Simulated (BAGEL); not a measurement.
**doublet C2H7NSi+ at 3 levels**

We compute a comparison of 3 runs (UHF/3-21G, ROHF/6-31G*, UHF/6-31G*) of doublet C2H7NSi+. 

The calculation is run with BAGEL 1.2.2.

2 further runs of the same task are left out: 2 set aside as unsound or not needed.

### 1 Starting point

The species is C2H7NSi+ (11 atoms), meant as a doublet with charge +1. As SMILES of the parent species, `C=N[SiH2]C`. The shape is that of a PBE0-D4/def2-TZVP optimisation. That shape belongs to the parent species and isn't relaxed for this state.

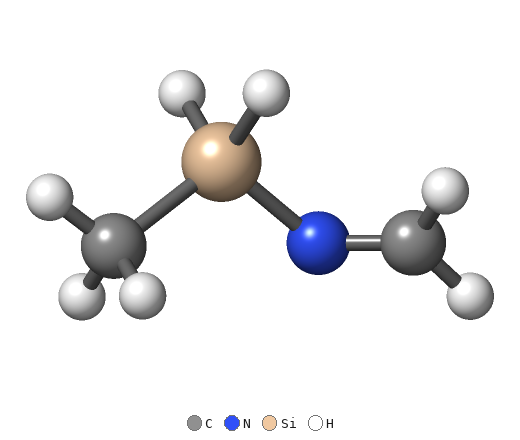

The structure, seen from a chosen angle (carbon grey, nitrogen blue, silicon light orange, hydrogen white).

### 2 The energy at UHF/3-21G (density fitting with cc-pvqz-jkfit) (run 1)

File input.json:

```json
{ "bagel" : [

{
  "title" : "molecule",
  "basis" : "3-21g",
  "df_basis" : "cc-pvqz-jkfit",
  "angstrom" : true,
  "geometry" : [
    { "atom" : "C", "xyz" : [      -0.763200,       2.027200,       0.389900 ] },
    { "atom" : "N", "xyz" : [      -0.749500,       1.001600,      -0.336400 ] },
    { "atom" : "Si", "xyz" : [      -0.379200,      -0.602800,       0.247400 ] },
    { "atom" : "C", "xyz" : [       1.068600,      -1.271000,      -0.713200 ] },
    { "atom" : "H", "xyz" : [      -0.997700,       3.009000,      -0.039500 ] },
    { "atom" : "H", "xyz" : [      -0.550300,       2.023600,       1.471900 ] },
    { "atom" : "H", "xyz" : [      -0.075100,      -0.581600,       1.713400 ] },
    { "atom" : "H", "xyz" : [      -1.590400,      -1.434700,       0.023400 ] },
    { "atom" : "H", "xyz" : [       0.849500,      -1.270200,      -1.783000 ] },
    { "atom" : "H", "xyz" : [       1.292800,      -2.296000,      -0.407900 ] },
    { "atom" : "H", "xyz" : [       1.959900,      -0.662200,      -0.545500 ] }
  ]
},

{ "title" : "uhf", "charge" : 1, "nopen" : 1 },

{ "title" : "print", "file" : "orbitals.molden", "orbitals" : true }

]}
```

Started as:

```console
$ BAGEL_NUM_THREADS=1 BAGEL input.json > input.out
```

Output:

```text
* using 1 threads per process

  ===============================================================
  ===============================================================

  *** Geometry ***

  { "atom" : "C", "xyz" : [     -1.442239,      3.830853,      0.736804 ] },
  { "atom" : "N", "xyz" : [     -1.416350,      1.892750,     -0.635704 ] },
  { "atom" : "Si", "xyz" : [     -0.716584,     -1.139127,      0.467518 ] },
[... 7 lines of this table left out ...]
  { "atom" : "H", "xyz" : [      3.703674,     -1.251377,     -1.030846 ] },

  Number of auxiliary basis functions:      823

  Since a DF basis is specified, we compute 2- and 3-index integrals:
    o Being stored without compression. Storage requirement is 0.019 GB

  Number of basis functions:       54
  Number of electrons      :       40

    * METHOD: MOLECULE                             0.74

  *** Open-shell HF ***

  === Nuclear Repulsion ===
   159.5228720387

      * DIIS with orbital gradients will be used.

  === UHF iteration (3-21g) ===
      0       -420.48414435          0.03482436           0.20
      1       -420.58193513          0.01821752           0.20
      2       -420.60114052          0.01191331           0.20
[... 20 lines of this table left out ...]
     23       -420.61678031          0.00000000           0.20
    * SCF iteration converged.

    * S^2 (UHF) is 0.9014

    * Permanent dipole moment:
           (    0.466269,    -1.916328,    -0.572563) a.u.

    * METHOD: UHF                                  5.06

    * METHOD: PRINT                                0.01

  ===============================================================
```

Wall time 6 s (1 thread of Arm Neoverse V1, shared host).

### 3 The energy at ROHF/6-31G(d) (density fitting with cc-pvqz-jkfit, spherical functions) (run 2)

File hf.json:

```json
{ "bagel": [

{
  "title": "molecule",
  "basis": "6-31gs.json",
  "df_basis": "cc-pvqz-jkfit",
  "angstrom": true,
  "geometry": [
    { "atom": "C", "xyz": [   -0.763200,    2.027200,    0.389900 ] },
    { "atom": "N", "xyz": [   -0.749500,    1.001600,   -0.336400 ] },
    { "atom": "Si", "xyz": [   -0.379200,   -0.602800,    0.247400 ] },
    { "atom": "C", "xyz": [    1.068600,   -1.271000,   -0.713200 ] },
    { "atom": "H", "xyz": [   -0.997700,    3.009000,   -0.039500 ] },
    { "atom": "H", "xyz": [   -0.550300,    2.023600,    1.471900 ] },
    { "atom": "H", "xyz": [   -0.075100,   -0.581600,    1.713400 ] },
    { "atom": "H", "xyz": [   -1.590400,   -1.434700,    0.023400 ] },
    { "atom": "H", "xyz": [    0.849500,   -1.270200,   -1.783000 ] },
    { "atom": "H", "xyz": [    1.292800,   -2.296000,   -0.407900 ] },
    { "atom": "H", "xyz": [    1.959900,   -0.662200,   -0.545500 ] }
  ]
},
{ "title": "rohf", "charge": 1, "nopen": 1 },
{ "title": "print", "file": "orbitals.molden", "orbitals": true }

]}
```

The basis set 6-31G* is read from a file made from the Basis Set Exchange's data (not shown).

Started as:

```console
$ BAGEL_NUM_THREADS=1 BAGEL hf.json > hf.out
```

Output:

```text
* using 1 threads per process

  ===============================================================
  ===============================================================

  *** Geometry ***

  { "atom" : "C", "xyz" : [     -1.442239,      3.830853,      0.736804 ] },
  { "atom" : "N", "xyz" : [     -1.416350,      1.892750,     -0.635704 ] },
  { "atom" : "Si", "xyz" : [     -0.716584,     -1.139127,      0.467518 ] },
[... 7 lines of this table left out ...]
  { "atom" : "H", "xyz" : [      3.703674,     -1.251377,     -1.030846 ] },

  Number of auxiliary basis functions:      823

  Since a DF basis is specified, we compute 2- and 3-index integrals:
    o Being stored without compression. Storage requirement is 0.036 GB

  Number of basis functions:       74
  Number of electrons      :       40

    * METHOD: MOLECULE                             0.87

  *** Open-shell HF ***

  === Nuclear Repulsion ===
   159.5228720387

      * DIIS with orbital gradients will be used.

  === ROHF iteration (6-31gs.json) ===
      0       -422.69470018          0.03320573           0.29
      1       -422.81073656          0.01994514           0.29
      2       -422.84063216          0.01400646           0.29
[... 22 lines of this table left out ...]
     25       -422.86638571          0.00000000           0.29
    * SCF iteration converged.

    * S^2 (ROHF) is 0.7500

    * Permanent dipole moment:
           (    0.481183,    -2.030846,    -0.563162) a.u.

    * METHOD: ROHF                                 7.69

    * METHOD: PRINT                                0.01

  ===============================================================
```

It took 8.7 s on 1 thread of Arm Neoverse V1, shared host.

### 4 The energy at UHF/6-31G(d) (density fitting with cc-pvqz-jkfit, spherical functions) (run 3)

File input.json:

```json
{ "bagel": [

{
  "title": "molecule",
  "basis": "6-31gs.json",
  "df_basis": "cc-pvqz-jkfit",
  "angstrom": true,
  "geometry": [
    { "atom": "C", "xyz": [      -0.763200,       2.027200,       0.389900 ] },
    { "atom": "N", "xyz": [      -0.749500,       1.001600,      -0.336400 ] },
    { "atom": "Si", "xyz": [      -0.379200,      -0.602800,       0.247400 ] },
    { "atom": "C", "xyz": [       1.068600,      -1.271000,      -0.713200 ] },
    { "atom": "H", "xyz": [      -0.997700,       3.009000,      -0.039500 ] },
    { "atom": "H", "xyz": [      -0.550300,       2.023600,       1.471900 ] },
    { "atom": "H", "xyz": [      -0.075100,      -0.581600,       1.713400 ] },
    { "atom": "H", "xyz": [      -1.590400,      -1.434700,       0.023400 ] },
    { "atom": "H", "xyz": [       0.849500,      -1.270200,      -1.783000 ] },
    { "atom": "H", "xyz": [       1.292800,      -2.296000,      -0.407900 ] },
    { "atom": "H", "xyz": [       1.959900,      -0.662200,      -0.545500 ] }
  ]
},

{
  "title": "uhf",
  "charge": 1,
  "nopen": 1
},

{
  "title": "print",
  "file": "orbitals.molden",
  "orbitals": true
}

]}
```

The basis set 6-31G* is read from a file made from the Basis Set Exchange's data (not shown).

Started as:

```console
$ BAGEL_NUM_THREADS=1 BAGEL input.json > input.out
```

Output:

```text
* using 1 threads per process

  ===============================================================
  ===============================================================

  *** Geometry ***

  { "atom" : "C", "xyz" : [     -1.442239,      3.830853,      0.736804 ] },
  { "atom" : "N", "xyz" : [     -1.416350,      1.892750,     -0.635704 ] },
  { "atom" : "Si", "xyz" : [     -0.716584,     -1.139127,      0.467518 ] },
[... 7 lines of this table left out ...]
  { "atom" : "H", "xyz" : [      3.703674,     -1.251377,     -1.030846 ] },

  Number of auxiliary basis functions:      823

  Since a DF basis is specified, we compute 2- and 3-index integrals:
    o Being stored without compression. Storage requirement is 0.036 GB

  Number of basis functions:       74
  Number of electrons      :       40

    * METHOD: MOLECULE                             0.87

  *** Open-shell HF ***

  === Nuclear Repulsion ===
   159.5228720387

      * DIIS with orbital gradients will be used.

  === UHF iteration (6-31gs.json) ===
      0       -422.69470018          0.03320573           0.28
      1       -422.81921688          0.01939684           0.28
      2       -422.84922032          0.01316746           0.29
[... 21 lines of this table left out ...]
     24       -422.87412592          0.00000001           0.29
    * SCF iteration converged.

    * S^2 (UHF) is 0.8589

    * Permanent dipole moment:
           (    0.473604,    -1.954262,    -0.527723) a.u.

    * METHOD: UHF                                  7.46

    * METHOD: PRINT                                0.01

  ===============================================================
```

Wall time 8.7 s (1 thread of Arm Neoverse V1, shared host).

### 5 The series

| run | level | energy (Eh) | ⟨S²⟩ | wall time |
| --- | --- | --- | --- | --- |
| 1 | UHF/3-21G (density fitting with cc-pvqz-jkfit) | -420.616780 | 0.901 | 6 s |
| 2 | ROHF/6-31G* (density fitting with cc-pvqz-jkfit, spherical functions) | -422.866386 | 0.750 | 8.7 s |
| 3 | UHF/6-31G* (density fitting with cc-pvqz-jkfit, spherical functions) | -422.874126 | 0.859 | 8.7 s |

### 6 Outcome

| quantity | value |
| --- | --- |
| run 3: total energy | -422.87413 Eh |
| run 3: ⟨S²⟩ | 0.859 |

In words: Spin contamination of the reference: run 1 ⟨S²⟩ = 0.90, run 3 ⟨S²⟩ = 0.86. All runs together took 23 s, the longest 8.7 s.
